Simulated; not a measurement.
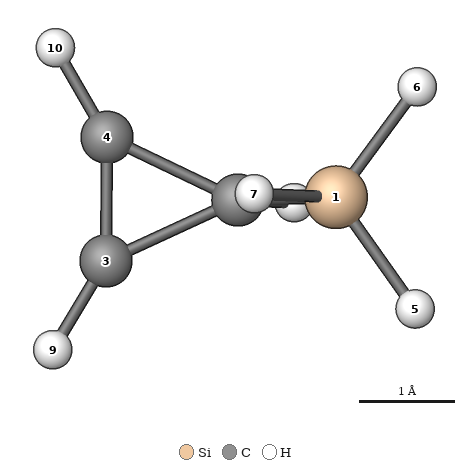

*The starting structure (ball-and-stick view, seen at a tilt; atoms are numbered from 1 in the order of the input).*

Bond lengths as drawn: C–C 1.31 to 1.53 Å, C–H 1.09 to 1.11 Å, C–Si 1.88 Å and H–Si 1.44 to 1.45 Å.

# Run report: C3H6Si, molecular dynamics (part 1 of 3)

System: C3H6Si, SMILES [SiH3]C1C=C1.
Method: RKS B3LYP-D4/STO-3G.

It belongs to a series of runs on one base structure; here: dynamics from the start. Figures and captions count atoms from 1; the log counts them from 0 in places.

**The input**
```yaml
crystal:
  periodic: [false, false, false]
  atoms:
    - { symbol: Si, position_ang: [-1.165521, 0.605472, -0.680114] }
    - { symbol: C, position_ang: [-0.032162, -0.588665, 0.227813] }
    - { symbol: C, position_ang: [1.490867, -0.599733, 0.040945] }
    - { symbol: C, position_ang: [1.075234, -0.126105, 1.184048] }
    - { symbol: H, position_ang: [-1.592371, 0.034298, -1.937221] }
    - { symbol: H, position_ang: [-2.340481, 0.884362, 0.113912] }
    - { symbol: H, position_ang: [-0.470242, 1.84426, -0.939856] }
    - { symbol: H, position_ang: [-0.4974, -1.563465, 0.463403] }
    - { symbol: H, position_ang: [2.314928, -0.848851, -0.63038] }
    - { symbol: H, position_ang: [1.300249, 0.307327, 2.160449] }
basis:
  gaussian: { orbitals: STO-3G }
hamiltonian:
  xc: b3lyp
  dispersion: d4
md:
  timestep: 0.5
  n_steps: 400
  ensemble: nve_milne
  temperature: 300.0
  initial_velocities: maxwell_boltzmann
  seed: 179128
scf:
  lower_state_search: "off"
```

Launched with:
```bash
dft run input.yaml --threads 1 --pin off --max-ram 2048MiB --backend cpu --events-out ev --progress --plain --runs-dir out
```

**What the program printed**
```
Engine: dft, aarch64-unknown-linux-gnu
Functional definition: B3LYP
  parameter a0 = 0.2
  parameter ax = 0.72
  parameter ac = 0.81
  exchange = (1 - a0 - ax)*slater_x + ax*b88_x + a0*exact_x
  correlation = (1 - ac)*vwn_rpa_c + ac*lyp_c
these checks for a lower state are left out or cut short: stability, starts, cluster_reference, orbital_swaps, neighbouring_geometries, increment
425 factors; integrals over basis functions are off by at most 1.7e-5 eV
mean field evaluation 1: about -10953.0549 eV, gradient 1.3e1 eV
mean field evaluation 2: about -10953.4389 eV, gradient 7.7e0 eV
mean field evaluation 4: about -10953.6439 eV, gradient 5.0e-1 eV
mean field evaluation 8: about -10953.5529 eV, gradient 1.9e-2 eV
mean field -10953.55291747 eV, -402.5356451321 hartree, gradient 3.2e-6 eV, S^2 0.000000; 0 other end points of the search recorded, 0 dependent functions left out
the calculation of the forces begins
reference -10953.55310865 eV, -402.5356521581 hartree; 19, 19 occupied and 11, 11 virtual orbitals, 425 factors
md step     0: t =     0.00 fs  T =   300.0 K  F+E_penalty+E_count = -10953.86037136 eV  E_kin = 0.310224 eV  conserved = -10953.55014736 eV  (12 SCF iters)
these checks for a lower state are left out or cut short: stability, starts, cluster_reference, orbital_swaps, neighbouring_geometries, increment
425 factors; integrals over basis functions are off by at most 1.7e-5 eV
mean field evaluation 16: about -10953.6317 eV, gradient 1.3e-3 eV
mean field -10953.54071649 eV, -402.5351967546 hartree, gradient 2.1e-6 eV, S^2 0.000000; 0 other end points of the search recorded, 0 dependent functions left out
the calculation of the forces begins
reference -10953.54090775 eV, -402.5352037832 hartree; 19, 19 occupied and 11, 11 virtual orbitals, 425 factors
md step     1: t =     0.50 fs  T =   288.4 K  F+E_penalty+E_count = -10953.84815679 eV  E_kin = 0.298255 eV  conserved = -10953.54990179 eV  (18 SCF iters, 3 dispersion substeps)
[... from here on the SCF iterations and repeated set-up lines of each step are left out, up to the last step ...]
md step     2: t =     1.00 fs  T =   257.0 K  F+E_penalty+E_count = -10953.81591131 eV  E_kin = 0.265781 eV  conserved = -10953.55013032 eV  (18 SCF iters, 3 dispersion substeps)
md step     3: t =     1.50 fs  T =   216.7 K  F+E_penalty+E_count = -10953.77438598 eV  E_kin = 0.224128 eV  conserved = -10953.55025807 eV  (18 SCF iters, 3 dispersion substeps)
md step     4: t =     2.00 fs  T =   180.4 K  F+E_penalty+E_count = -10953.73672566 eV  E_kin = 0.186535 eV  conserved = -10953.55019020 eV  (18 SCF iters, 3 dispersion substeps)
md step     5: t =     2.50 fs  T =   157.3 K  F+E_penalty+E_count = -10953.71281396 eV  E_kin = 0.162626 eV  conserved = -10953.55018810 eV  (18 SCF iters, 3 dispersion substeps)
md step     6: t =     3.00 fs  T =   149.7 K  F+E_penalty+E_count = -10953.70499629 eV  E_kin = 0.154832 eV  conserved = -10953.55016467 eV  (19 SCF iters, 3 dispersion substeps)
md step     7: t =     3.50 fs  T =   152.5 K  F+E_penalty+E_count = -10953.70793184 eV  E_kin = 0.157717 eV  conserved = -10953.55021452 eV  (19 SCF iters, 3 dispersion substeps)
md step     8: t =     4.00 fs  T =   157.3 K  F+E_penalty+E_count = -10953.71286287 eV  E_kin = 0.162648 eV  conserved = -10953.55021469 eV  (20 SCF iters, 3 dispersion substeps)
md step     9: t =     4.50 fs  T =   157.0 K  F+E_penalty+E_count = -10953.71239162 eV  E_kin = 0.162318 eV  conserved = -10953.55007352 eV  (20 SCF iters, 3 dispersion substeps)
md step    10: t =     5.00 fs  T =   148.3 K  F+E_penalty+E_count = -10953.70359337 eV  E_kin = 0.153387 eV  conserved = -10953.55020654 eV  (19 SCF iters, 3 dispersion substeps)
md step    11: t =     5.50 fs  T =   133.6 K  F+E_penalty+E_count = -10953.68840646 eV  E_kin = 0.138191 eV  conserved = -10953.55021506 eV  (19 SCF iters, 3 dispersion substeps)
md step    12: t =     6.00 fs  T =   117.7 K  F+E_penalty+E_count = -10953.67184994 eV  E_kin = 0.121751 eV  conserved = -10953.55009924 eV  (13 SCF iters, 3 dispersion substeps)
md step    13: t =     6.50 fs  T =   106.0 K  F+E_penalty+E_count = -10953.65980783 eV  E_kin = 0.109620 eV  conserved = -10953.55018816 eV  (13 SCF iters, 3 dispersion substeps)
md step    14: t =     7.00 fs  T =   103.1 K  F+E_penalty+E_count = -10953.65678719 eV  E_kin = 0.106597 eV  conserved = -10953.55019014 eV  (13 SCF iters, 3 dispersion substeps)
md step    15: t =     7.50 fs  T =   110.7 K  F+E_penalty+E_count = -10953.66465348 eV  E_kin = 0.114473 eV  conserved = -10953.55018026 eV  (13 SCF iters, 3 dispersion substeps)
md step    16: t =     8.00 fs  T =   127.8 K  F+E_penalty+E_count = -10953.68225505 eV  E_kin = 0.132107 eV  conserved = -10953.55014851 eV  (19 SCF iters, 3 dispersion substeps)
md step    17: t =     8.50 fs  T =   150.2 K  F+E_penalty+E_count = -10953.70542358 eV  E_kin = 0.155271 eV  conserved = -10953.55015263 eV  (18 SCF iters, 3 dispersion substeps)
md step    18: t =     9.00 fs  T =   172.1 K  F+E_penalty+E_count = -10953.72819229 eV  E_kin = 0.177940 eV  conserved = -10953.55025212 eV  (18 SCF iters, 3 dispersion substeps)
md step    19: t =     9.50 fs  T =   188.1 K  F+E_penalty+E_count = -10953.74467852 eV  E_kin = 0.194556 eV  conserved = -10953.55012285 eV  (18 SCF iters, 3 dispersion substeps)
md step    20: t =    10.00 fs  T =   194.5 K  F+E_penalty+E_count = -10953.75129852 eV  E_kin = 0.201158 eV  conserved = -10953.55014048 eV  (18 SCF iters, 3 dispersion substeps)
md step    21: t =    10.50 fs  T =   192.0 K  F+E_penalty+E_count = -10953.74882944 eV  E_kin = 0.198560 eV  conserved = -10953.55026955 eV  (18 SCF iters, 3 dispersion substeps)
md step    22: t =    11.00 fs  T =   185.9 K  F+E_penalty+E_count = -10953.74240630 eV  E_kin = 0.192246 eV  conserved = -10953.55015993 eV  (18 SCF iters, 3 dispersion substeps)
md step    23: t =    11.50 fs  T =   182.7 K  F+E_penalty+E_count = -10953.73908448 eV  E_kin = 0.188908 eV  conserved = -10953.55017654 eV  (19 SCF iters, 3 dispersion substeps)
md step    24: t =    12.00 fs  T =   186.9 K  F+E_penalty+E_count = -10953.74348303 eV  E_kin = 0.193275 eV  conserved = -10953.55020771 eV  (19 SCF iters, 3 dispersion substeps)
md step    25: t =    12.50 fs  T =   197.5 K  F+E_penalty+E_count = -10953.75444277 eV  E_kin = 0.204224 eV  conserved = -10953.55021828 eV  (18 SCF iters, 3 dispersion substeps)
md step    26: t =    13.00 fs  T =   208.4 K  F+E_penalty+E_count = -10953.76572881 eV  E_kin = 0.215535 eV  conserved = -10953.55019344 eV  (19 SCF iters, 3 dispersion substeps)
md step    27: t =    13.50 fs  T =   212.2 K  F+E_penalty+E_count = -10953.76957801 eV  E_kin = 0.219473 eV  conserved = -10953.55010505 eV  (19 SCF iters, 3 dispersion substeps)
md step    28: t =    14.00 fs  T =   203.9 K  F+E_penalty+E_count = -10953.76112276 eV  E_kin = 0.210895 eV  conserved = -10953.55022800 eV  (19 SCF iters, 3 dispersion substeps)
md step    29: t =    14.50 fs  T =   184.4 K  F+E_penalty+E_count = -10953.74089059 eV  E_kin = 0.190701 eV  conserved = -10953.55018953 eV  (19 SCF iters, 3 dispersion substeps)
md step    30: t =    15.00 fs  T =   158.7 K  F+E_penalty+E_count = -10953.71424088 eV  E_kin = 0.164145 eV  conserved = -10953.55009621 eV  (20 SCF iters, 3 dispersion substeps)
md step    31: t =    15.50 fs  T =   134.3 K  F+E_penalty+E_count = -10953.68908380 eV  E_kin = 0.138873 eV  conserved = -10953.55021082 eV  (13 SCF iters, 3 dispersion substeps)
md step    32: t =    16.00 fs  T =   118.6 K  F+E_penalty+E_count = -10953.67278356 eV  E_kin = 0.122594 eV  conserved = -10953.55018951 eV  (13 SCF iters, 3 dispersion substeps)
md step    33: t =    16.50 fs  T =   115.7 K  F+E_penalty+E_count = -10953.66980443 eV  E_kin = 0.119645 eV  conserved = -10953.55015956 eV  (13 SCF iters, 3 dispersion substeps)
md step    34: t =    17.00 fs  T =   126.0 K  F+E_penalty+E_count = -10953.68045022 eV  E_kin = 0.130293 eV  conserved = -10953.55015702 eV  (13 SCF iters, 3 dispersion substeps)
md step    35: t =    17.50 fs  T =   145.4 K  F+E_penalty+E_count = -10953.70056618 eV  E_kin = 0.150392 eV  conserved = -10953.55017441 eV  (20 SCF iters, 3 dispersion substeps)
md step    36: t =    18.00 fs  T =   167.0 K  F+E_penalty+E_count = -10953.72287394 eV  E_kin = 0.172653 eV  conserved = -10953.55022109 eV  (19 SCF iters, 3 dispersion substeps)
md step    37: t =    18.50 fs  T =   182.8 K  F+E_penalty+E_count = -10953.73912546 eV  E_kin = 0.189017 eV  conserved = -10953.55010831 eV  (19 SCF iters, 3 dispersion substeps)
md step    38: t =    19.00 fs  T =   186.3 K  F+E_penalty+E_count = -10953.74276272 eV  E_kin = 0.192599 eV  conserved = -10953.55016395 eV  (19 SCF iters, 3 dispersion substeps)
md step    39: t =    19.50 fs  T =   175.5 K  F+E_penalty+E_count = -10953.73169057 eV  E_kin = 0.181446 eV  conserved = -10953.55024426 eV  (19 SCF iters, 3 dispersion substeps)
md step    40: t =    20.00 fs  T =   154.2 K  F+E_penalty+E_count = -10953.70953486 eV  E_kin = 0.159406 eV  conserved = -10953.55012841 eV  (19 SCF iters, 3 dispersion substeps)
md step    41: t =    20.50 fs  T =   130.1 K  F+E_penalty+E_count = -10953.68476042 eV  E_kin = 0.134579 eV  conserved = -10953.55018119 eV  (19 SCF iters, 3 dispersion substeps)
md step    42: t =    21.00 fs  T =   113.1 K  F+E_penalty+E_count = -10953.66716639 eV  E_kin = 0.116951 eV  conserved = -10953.55021539 eV  (20 SCF iters, 3 dispersion substeps)
md step    43: t =    21.50 fs  T =   109.5 K  F+E_penalty+E_count = -10953.66341383 eV  E_kin = 0.113208 eV  conserved = -10953.55020602 eV  (13 SCF iters, 3 dispersion substeps)
md step    44: t =    22.00 fs  T =   120.1 K  F+E_penalty+E_count = -10953.67441439 eV  E_kin = 0.124229 eV  conserved = -10953.55018574 eV  (20 SCF iters, 3 dispersion substeps)
md step    45: t =    22.50 fs  T =   140.4 K  F+E_penalty+E_count = -10953.69534696 eV  E_kin = 0.145212 eV  conserved = -10953.55013534 eV  (20 SCF iters, 3 dispersion substeps)
md step    46: t =    23.00 fs  T =   162.7 K  F+E_penalty+E_count = -10953.71850736 eV  E_kin = 0.168265 eV  conserved = -10953.55024199 eV  (20 SCF iters, 3 dispersion substeps)
md step    47: t =    23.50 fs  T =   180.5 K  F+E_penalty+E_count = -10953.73683207 eV  E_kin = 0.186667 eV  conserved = -10953.55016512 eV  (20 SCF iters, 3 dispersion substeps)
md step    48: t =    24.00 fs  T =   189.6 K  F+E_penalty+E_count = -10953.74611450 eV  E_kin = 0.196016 eV  conserved = -10953.55009804 eV  (20 SCF iters, 3 dispersion substeps)
md step    49: t =    24.50 fs  T =   189.2 K  F+E_penalty+E_count = -10953.74588029 eV  E_kin = 0.195652 eV  conserved = -10953.55022821 eV  (20 SCF iters, 3 dispersion substeps)
md step    50: t =    25.00 fs  T =   182.3 K  F+E_penalty+E_count = -10953.73870463 eV  E_kin = 0.188537 eV  conserved = -10953.55016749 eV  (20 SCF iters, 3 dispersion substeps)
md step    51: t =    25.50 fs  T =   172.9 K  F+E_penalty+E_count = -10953.72887888 eV  E_kin = 0.178742 eV  conserved = -10953.55013693 eV  (20 SCF iters, 3 dispersion substeps)
md step    52: t =    26.00 fs  T =   165.0 K  F+E_penalty+E_count = -10953.72076098 eV  E_kin = 0.170587 eV  conserved = -10953.55017366 eV  (20 SCF iters, 3 dispersion substeps)
md step    53: t =    26.50 fs  T =   161.4 K  F+E_penalty+E_count = -10953.71703665 eV  E_kin = 0.166857 eV  conserved = -10953.55017919 eV  (19 SCF iters, 3 dispersion substeps)
md step    54: t =    27.00 fs  T =   162.2 K  F+E_penalty+E_count = -10953.71794634 eV  E_kin = 0.167747 eV  conserved = -10953.55019922 eV  (19 SCF iters, 3 dispersion substeps)
md step    55: t =    27.50 fs  T =   165.4 K  F+E_penalty+E_count = -10953.72112590 eV  E_kin = 0.171016 eV  conserved = -10953.55011009 eV  (19 SCF iters, 3 dispersion substeps)
md step    56: t =    28.00 fs  T =   166.5 K  F+E_penalty+E_count = -10953.72239728 eV  E_kin = 0.172209 eV  conserved = -10953.55018789 eV  (19 SCF iters, 3 dispersion substeps)
md step    57: t =    28.50 fs  T =   162.1 K  F+E_penalty+E_count = -10953.71783875 eV  E_kin = 0.167600 eV  conserved = -10953.55023852 eV  (19 SCF iters, 3 dispersion substeps)
md step    58: t =    29.00 fs  T =   150.7 K  F+E_penalty+E_count = -10953.70595235 eV  E_kin = 0.155853 eV  conserved = -10953.55009935 eV  (18 SCF iters, 3 dispersion substeps)
md step    59: t =    29.50 fs  T =   134.5 K  F+E_penalty+E_count = -10953.68927193 eV  E_kin = 0.139073 eV  conserved = -10953.55019924 eV  (17 SCF iters, 3 dispersion substeps)
md step    60: t =    30.00 fs  T =   119.5 K  F+E_penalty+E_count = -10953.67384724 eV  E_kin = 0.123609 eV  conserved = -10953.55023805 eV  (18 SCF iters, 3 dispersion substeps)
md step    61: t =    30.50 fs  T =   112.2 K  F+E_penalty+E_count = -10953.66617324 eV  E_kin = 0.115994 eV  conserved = -10953.55017913 eV  (18 SCF iters, 3 dispersion substeps)
md step    62: t =    31.00 fs  T =   115.3 K  F+E_penalty+E_count = -10953.66942022 eV  E_kin = 0.119227 eV  conserved = -10953.55019301 eV  (13 SCF iters, 3 dispersion substeps)
md step    63: t =    31.50 fs  T =   126.6 K  F+E_penalty+E_count = -10953.68106133 eV  E_kin = 0.130886 eV  conserved = -10953.55017539 eV  (13 SCF iters, 3 dispersion substeps)
md step    64: t =    32.00 fs  T =   139.5 K  F+E_penalty+E_count = -10953.69450079 eV  E_kin = 0.144252 eV  conserved = -10953.55024851 eV  (18 SCF iters, 3 dispersion substeps)
md step    65: t =    32.50 fs  T =   148.1 K  F+E_penalty+E_count = -10953.70325093 eV  E_kin = 0.153101 eV  conserved = -10953.55015027 eV  (19 SCF iters, 3 dispersion substeps)
md step    66: t =    33.00 fs  T =   149.1 K  F+E_penalty+E_count = -10953.70425016 eV  E_kin = 0.154135 eV  conserved = -10953.55011503 eV  (19 SCF iters, 3 dispersion substeps)
md step    67: t =    33.50 fs  T =   143.9 K  F+E_penalty+E_count = -10953.69902311 eV  E_kin = 0.148763 eV  conserved = -10953.55025970 eV  (19 SCF iters, 3 dispersion substeps)
md step    68: t =    34.00 fs  T =   137.4 K  F+E_penalty+E_count = -10953.69221163 eV  E_kin = 0.142057 eV  conserved = -10953.55015466 eV  (14 SCF iters, 3 dispersion substeps)
md step    69: t =    34.50 fs  T =   134.4 K  F+E_penalty+E_count = -10953.68912467 eV  E_kin = 0.138991 eV  conserved = -10953.55013371 eV  (13 SCF iters, 3 dispersion substeps)
md step    70: t =    35.00 fs  T =   138.6 K  F+E_penalty+E_count = -10953.69350979 eV  E_kin = 0.143298 eV  conserved = -10953.55021141 eV  (13 SCF iters, 3 dispersion substeps)
md step    71: t =    35.50 fs  T =   150.7 K  F+E_penalty+E_count = -10953.70602784 eV  E_kin = 0.155848 eV  conserved = -10953.55017978 eV  (13 SCF iters, 3 dispersion substeps)
md step    72: t =    36.00 fs  T =   168.3 K  F+E_penalty+E_count = -10953.72423896 eV  E_kin = 0.174065 eV  conserved = -10953.55017418 eV  (12 SCF iters, 3 dispersion substeps)
md step    73: t =    36.50 fs  T =   186.8 K  F+E_penalty+E_count = -10953.74327959 eV  E_kin = 0.193151 eV  conserved = -10953.55012855 eV  (20 SCF iters, 3 dispersion substeps)
md step    74: t =    37.00 fs  T =   200.2 K  F+E_penalty+E_count = -10953.75721916 eV  E_kin = 0.207018 eV  conserved = -10953.55020078 eV  (20 SCF iters, 3 dispersion substeps)
md step    75: t =    37.50 fs  T =   204.0 K  F+E_penalty+E_count = -10953.76111946 eV  E_kin = 0.210913 eV  conserved = -10953.55020658 eV  (20 SCF iters, 3 dispersion substeps)
md step    76: t =    38.00 fs  T =   195.9 K  F+E_penalty+E_count = -10953.75268911 eV  E_kin = 0.202604 eV  conserved = -10953.55008557 eV  (19 SCF iters, 3 dispersion substeps)
md step    77: t =    38.50 fs  T =   177.3 K  F+E_penalty+E_count = -10953.73350558 eV  E_kin = 0.183295 eV  conserved = -10953.55021067 eV  (19 SCF iters, 3 dispersion substeps)
md step    78: t =    39.00 fs  T =   153.5 K  F+E_penalty+E_count = -10953.70900020 eV  E_kin = 0.158779 eV  conserved = -10953.55022131 eV  (19 SCF iters, 3 dispersion substeps)
md step    79: t =    39.50 fs  T =   132.0 K  F+E_penalty+E_count = -10953.68665623 eV  E_kin = 0.136524 eV  conserved = -10953.55013189 eV  (19 SCF iters, 3 dispersion substeps)
md step    80: t =    40.00 fs  T =   118.8 K  F+E_penalty+E_count = -10953.67308995 eV  E_kin = 0.122897 eV  conserved = -10953.55019316 eV  (13 SCF iters, 3 dispersion substeps)
md step    81: t =    40.50 fs  T =   116.8 K  F+E_penalty+E_count = -10953.67095596 eV  E_kin = 0.120758 eV  conserved = -10953.55019794 eV  (14 SCF iters, 3 dispersion substeps)
md step    82: t =    41.00 fs  T =   123.7 K  F+E_penalty+E_count = -10953.67816299 eV  E_kin = 0.127955 eV  conserved = -10953.55020802 eV  (14 SCF iters, 3 dispersion substeps)
md step    83: t =    41.50 fs  T =   134.9 K  F+E_penalty+E_count = -10953.68968503 eV  E_kin = 0.139545 eV  conserved = -10953.55014000 eV  (14 SCF iters, 3 dispersion substeps)
md step    84: t =    42.00 fs  T =   145.2 K  F+E_penalty+E_count = -10953.70029848 eV  E_kin = 0.150148 eV  conserved = -10953.55015047 eV  (20 SCF iters, 3 dispersion substeps)
md step    85: t =    42.50 fs  T =   151.5 K  F+E_penalty+E_count = -10953.70694485 eV  E_kin = 0.156701 eV  conserved = -10953.55024391 eV  (20 SCF iters, 3 dispersion substeps)
md step    86: t =    43.00 fs  T =   153.8 K  F+E_penalty+E_count = -10953.70914352 eV  E_kin = 0.159021 eV  conserved = -10953.55012215 eV  (20 SCF iters, 3 dispersion substeps)
md step    87: t =    43.50 fs  T =   152.8 K  F+E_penalty+E_count = -10953.70810918 eV  E_kin = 0.157968 eV  conserved = -10953.55014105 eV  (20 SCF iters, 3 dispersion substeps)
md step    88: t =    44.00 fs  T =   150.4 K  F+E_penalty+E_count = -10953.70570635 eV  E_kin = 0.155478 eV  conserved = -10953.55022866 eV  (20 SCF iters, 3 dispersion substeps)
md step    89: t =    44.50 fs  T =   148.4 K  F+E_penalty+E_count = -10953.70362773 eV  E_kin = 0.153476 eV  conserved = -10953.55015214 eV  (20 SCF iters, 3 dispersion substeps)
md step    90: t =    45.00 fs  T =   148.0 K  F+E_penalty+E_count = -10953.70320283 eV  E_kin = 0.153047 eV  conserved = -10953.55015537 eV  (20 SCF iters, 3 dispersion substeps)
md step    91: t =    45.50 fs  T =   149.8 K  F+E_penalty+E_count = -10953.70507340 eV  E_kin = 0.154906 eV  conserved = -10953.55016721 eV  (19 SCF iters, 3 dispersion substeps)
md step    92: t =    46.00 fs  T =   153.4 K  F+E_penalty+E_count = -10953.70885959 eV  E_kin = 0.158658 eV  conserved = -10953.55020158 eV  (18 SCF iters, 3 dispersion substeps)
md step    93: t =    46.50 fs  T =   157.7 K  F+E_penalty+E_count = -10953.71325830 eV  E_kin = 0.163077 eV  conserved = -10953.55018090 eV  (19 SCF iters, 3 dispersion substeps)
md step    94: t =    47.00 fs  T =   160.6 K  F+E_penalty+E_count = -10953.71622312 eV  E_kin = 0.166111 eV  conserved = -10953.55011184 eV  (19 SCF iters, 3 dispersion substeps)
md step    95: t =    47.50 fs  T =   160.3 K  F+E_penalty+E_count = -10953.71594909 eV  E_kin = 0.165714 eV  conserved = -10953.55023557 eV  (18 SCF iters, 3 dispersion substeps)
md step    96: t =    48.00 fs  T =   156.8 K  F+E_penalty+E_count = -10953.71232595 eV  E_kin = 0.162122 eV  conserved = -10953.55020406 eV  (18 SCF iters, 3 dispersion substeps)
md step    97: t =    48.50 fs  T =   152.4 K  F+E_penalty+E_count = -10953.70772260 eV  E_kin = 0.157601 eV  conserved = -10953.55012174 eV  (18 SCF iters, 3 dispersion substeps)
```

Cost: the B3LYP-D4/STO-3G dynamics run behind this (10 atoms in its input) took 6.5 min of wall time on one thread of Arm Neoverse V2, with a peak memory of 0.084 GiB. The host was shared, and the program was a development build.
